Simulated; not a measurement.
## ThH₂: single-point calculation

- system: ThH₂ (Imm2, 3 atoms in the cell)
- method: DFT PBE, scalar-relativistic, plane waves, PAW, no spin polarisation

The structure was built on a prototype by a generator; it need not be a known phase. Figures and captions count atoms from 1; the log counts them from 0 in places.

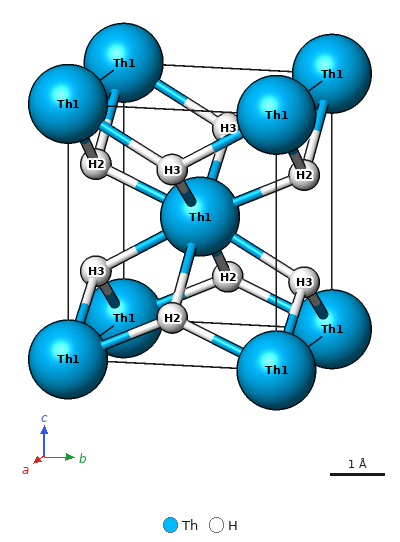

Figure 1. The structure (ball-and-stick view of the cell 2 times as large as that of the calculation, set on its symmetry axes, seen slightly off an axis; atoms are numbered from 1 in the order of the input).

Input
```yaml
crystal:
  lattice:
    - [-2.0328037308, 2.0328037308, 2.457883401]
    - [2.0328037308, -2.0328037308, 2.457883401]
    - [2.0328037308, 2.0328037308, -2.457883401]
  atoms:
    - { symbol: Th, position: [0.0002226954, 0.0002226954, 0.0] }
    - { symbol: H, position: [0.6840896318, 0.1840896318, 0.5] }
    - { symbol: H, position: [0.2646467485, 0.7646467485, 0.5] }
basis:
  ecutwfc: 420
kpoints:
  mp_grid: { grid: [14, 14, 14] }
hamiltonian:
  xc: pbe
scf:
  occupations: { method: gaussian, width: 0.15 }
output:
  forces: true
  stress: true
  eigenvalues: true
  write_density: true
  write_potential: true
  elf: true
  volumetric_format: npy
```

Run on 4 threads of Intel Xeon (Sapphire Rapids), 16 GiB of memory available, shared host.

Launch command:
```bash
dft run input.yaml --threads 4 --pin off --max-ram 10240MiB --backend cpu --events-out ev --progress --plain --runs-dir out
```

Output
```
Engine: dft, x86_64-unknown-linux-gnu
Pseudopotentials: kind: paw
Pseudopotential: Th, paw, valence charge 12, recommended cutoff 420 eV (normal), Th.paw
Pseudopotential: H, paw, valence charge 1, recommended cutoff 420 eV (normal), H.paw
Functional definition: PBE
  parameter kappa = 0.804
  parameter beta = 0.06672455060314922
  exchange = pbe_x(kappa = kappa, mu = beta*pi^2/3)
  correlation = pbe_c(beta = beta)
Crystal: 3 atoms, lattice volume = 40.627 Å³
Basis set: ecut = 420 eV, 813 PW (Γ), exchange–correlation on 54×54×54 points (8 copies of the dense FFT grid, shifted against one another)
Bands: 11, of which v1, the nominal top of the filled ones, is band 7 counted from 1 (6 counted from 0)
Symmetry: 4 space group operations
Space group: Imm2 (ITA 44), of the structure as read, at distance tolerance 3.4e-5 Å
k-points: 428 of 2744 (time reversal used)
Non-local potential: Th, projectors of the file, l = 0: 3, l = 1: 2, l = 2: 2, l = 3: 3
Non-local potential: H, projectors of the file, l = 0: 2, l = 1: 1
PAW form: soft (Blöchl's): semilocal exchange-correlation on the pseudo side does not see the compensation charge
PAW one-centre angular grid: Th, 590 points (default); XC on 64 Gauss nodes
PAW one-centre angular grid: H, 110 points (default); XC on 64 Gauss nodes
Initial density: superposition of atomic densities (neutral atoms: chi_scale 0, normalization atom), corrected by the library's trained network
Initial wavefunctions: pseudopotential atomic-orbital guess
Functional: x = pbe(κ = 0.804, μ = 0.2195149727645171), c = pbe(β = 0.06672455060314922)
SCF iter   1: F=—  HF=-13266.667545 eV  |F-HF|=—  |Δ(HF+E_count)|=         —  Δρ=3.56e-3  dr2=2.58e-3  ethr=1.77e-3  ⟨swp⟩=3.1  Hψ=20160  notcnv=0
preconditioner: auto → Kerker (q_TF=auto, 2.284 Å⁻¹)  [metal: Δε(μ)=0.004 eV  Ē_g=12.091 eV  σ=0.150 eV  W_gap=0.02  n_scr=12 (ndim 8)  ℏωp=20.2 eV  f_vac=0.000  D(μ)=1.09/eV (n_scr^D=12)]
SCF iter   2: F=—  HF=-13266.668772 eV  |F-HF|=—  |Δ(HF+E_count)|=   1.23e-3  Δρ=2.08e-3  dr2=1.05e-3  ethr=1.84e-5  ⟨swp⟩=2.0  Hψ=9475  notcnv=0
SCF iter   3: F=—  HF=-13266.669101 eV  |F-HF|=—  |Δ(HF+E_count)|=   3.30e-4  Δρ=2.94e-4  dr2=5.09e-5  ethr=7.52e-6  ⟨swp⟩=2.6  Hψ=7426  notcnv=0
SCF iter   4: F=—  HF=-13266.669096 eV  |F-HF|=—  |Δ(HF+E_count)|=   5.95e-6  Δρ=8.15e-5  dr2=1.89e-6  ethr=3.64e-7  ⟨swp⟩=2.6  Hψ=6713  notcnv=0
iter 5 did not close the SCF: its close was put off for the readings that it lacked (scf_convergence_deferred on its scf_iter line)
SCF iter   5: F=-13266.669096 eV  HF=-13266.669096 eV  |F-HF|=3.25e-8  |Δ(HF+E_count)|=   2.14e-7  Δρ=2.13e-5  dr2=9.70e-8  ethr=1.35e-8  ⟨swp⟩=2.0  Hψ=7021  notcnv=0
SCF iter   6: F=-13266.669096 eV  HF=-13266.669096 eV  |F-HF|=8.31e-10  |Δ(HF+E_count)|=   4.51e-8  Δρ=2.96e-6  dr2=2.23e-9  ethr=6.93e-10  ⟨swp⟩=7.8  Hψ=35316  notcnv=0
SCF 1 converged in 6 iterations: F = -13266.669096 eV  dr2 = 2.23e-9
  greatest PAW one-centre occupation: 0.978 electrons in one spin orbital (limit 2), on the Th atom at site 0 (counted from 0), in its partial waves of l = 0
```

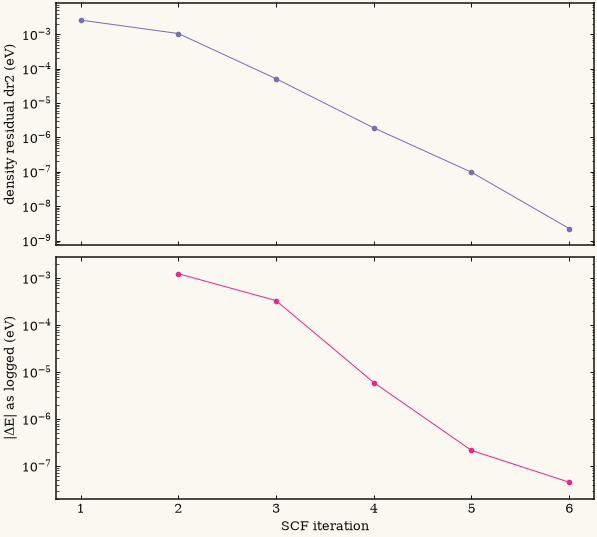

Figure 2. Convergence of the self-consistent field: density residual dr2 and size of the energy change against the SCF iteration. The residual falls at every step.

```
SCF converged after 6 iterations
Free energy (F): -13266.669096 eV
Harris-Foulkes:  -13266.669096 eV  (|F-HF|=8.31e-10)
Internal energy: -13266.656774 eV  (E = F + TS)
E sigma→0 (E₀):  -13266.662935 eV
Entropy (-TS):   -0.012322 eV (-4.107 meV/atom)
Fermi energy:    13.056780 eV
--- Per-component energies (eV) ---
  E_band       = -27.603732
  E_kinetic    = 252.983789
  E_local      = -380.460946  (includes V_loc(G=0)·N_el)
  E_nonlocal   = 160.326245
  E_hartree    = 94.110465
  E_xc         = -407.472591
  E_vxc        = -201.624334  (∫ρ·V_xc dr)
  E_paw        = -12049.045792  (= ΣΔE_a)
  E_vpaw       = -47.047424  (= ΣTr[D̂ρ^β])
  E_aug_tail   = -0.002376  (compensation charges beyond the density's cutoff)
  E_ewald      = -937.095569
  E_smearing   = -0.012322  (= −TS)
  E_closure    = 0.000000  (closes the sum)
  Σ components = -13266.669096   (vs F -13266.669096, Δ=0.00e0)
--- Forces (eV/Å), atoms counted from 1 ---
  atom   1  Th     0.00000000     0.00000000    -0.68717989
  atom   2  H      0.00000000     0.00000000     1.06853189
  atom   3  H      0.00000000     0.00000000    -0.38135864
  max |Σ_I F_I| component: 6.64e-6 eV/Å
--- Stress (GPa, compression-positive) ---
       -3.831386       0.000000       0.000000
        0.000000       6.873079       0.000000
        0.000000       0.000000      -0.356286
  P = ⅓ Tr σ = 0.8951 GPa (8.951 kbar)
--- Band table (eV; the first three rows and the last of 428) ---
  k-point 0: bands = ["-26.9617", "-4.3218", "-4.2864", "-4.2405", "4.8020", "9.3562", "13.0007", "13.0832", "13.6504", "14.0581", "14.1252"]
  k-point 1: bands = ["-26.9561", "-4.4052", "-4.3106", "-4.2671", "5.0059", "9.1957", "13.1433", "13.2151", "13.5496", "13.8988", "14.2151"]
  k-point 2: bands = ["-26.9402", "-4.6540", "-4.3483", "-4.3403", "5.5750", "8.8165", "12.9937", "13.4672", "13.5828", "13.8315", "14.4630"]
  k-point 427: bands = ["-26.8017", "-5.5632", "-5.0007", "-4.9666", "5.9663", "9.8045", "10.8888", "14.3323", "14.3598", "14.4409", "15.3317"]
```

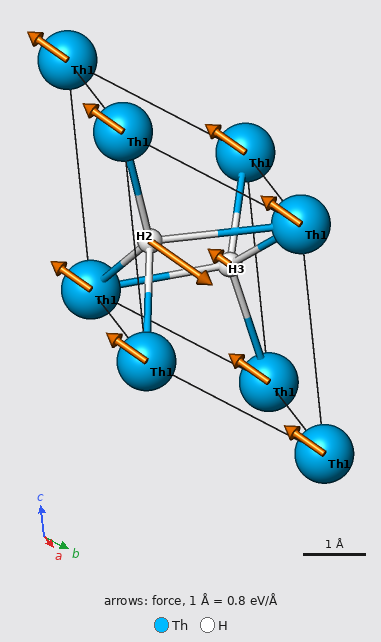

Figure 3. Forces on the atoms as orange arrows (ball-and-stick view of the cell of the calculation, seen slightly off an axis; atoms are numbered from 1 in the order of the input). The largest act on H2 (1.07 eV/Å); Th1 (0.69 eV/Å); H3 (0.38 eV/Å). The geometry is not a stationary point of this energy.

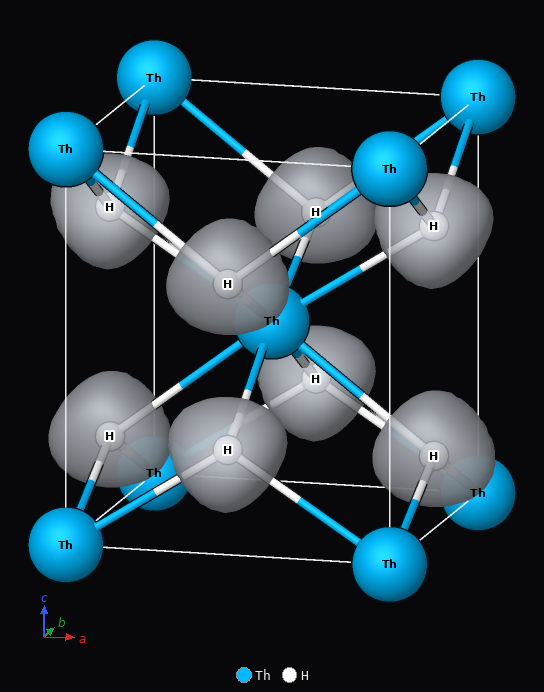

Figure 4. Isosurface of the ELF at 0.75 (grey), seen slightly off an axis. Core shells and regions of very low density are left out. Sticks mark near contacts. The outline is the cell set on symmetry axes. Along the contacts the grid gives the following. Th–H (2.22 Å): the ELF climbs to about 1 towards the hydrogen, as it does in any bond to H. Th–H (2.34 Å): the ELF climbs to about 1 towards the hydrogen. In a PAW calculation such maps are meaningful between the atoms, not at the nuclei.

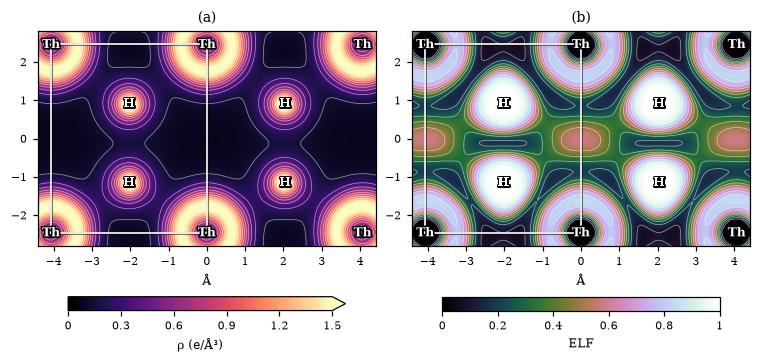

Figure 5. (a) valence electron density; (b) electron localisation function on the (010) plane of the conventional cell. The section cuts through Th and H sites. Th–H (2.41 Å): ρ at the midpoint is about 0.44 e/Å³, with its minimum of 0.26 e/Å³ about 1.5 Å from Th; the ELF climbs to about 1 towards the hydrogen. Th–H (2.56 Å): ρ at the midpoint is about 0.33 e/Å³, with its minimum of 0.2 e/Å³ about 1.6 Å from Th; the ELF climbs to about 1 towards the hydrogen. Away from the nuclei the density in this plane falls to 0.08 e/Å³ at its lowest. The strong features right at Th lie inside the PAW spheres (semicore, d or f shells) and say nothing about bonding.

Key numbers

```json
{"quantity": "outcome", "value": "converged"}
{"quantity": "space group (tolerance 0.01 Å)", "value": "Imm2 (44)"}
{"quantity": "electrons treated", "value": "14"}
{"quantity": "free energy", "value": "−13266.6691 eV"}
{"quantity": "Fermi energy", "value": "13.057 eV"}
{"quantity": "gap on the k-point mesh", "value": "none (metallic)"}
{"quantity": "pressure", "value": "0.90 GPa"}
{"quantity": "largest force (length of the vector)", "value": "1.069 eV/Å"}
{"quantity": "wall time", "value": "4.3 s (CPU time 16 s)"}
{"quantity": "peak memory", "value": "0.62 GiB"}
```

Notes

Spin–orbit coupling is left out, which matters for Th.
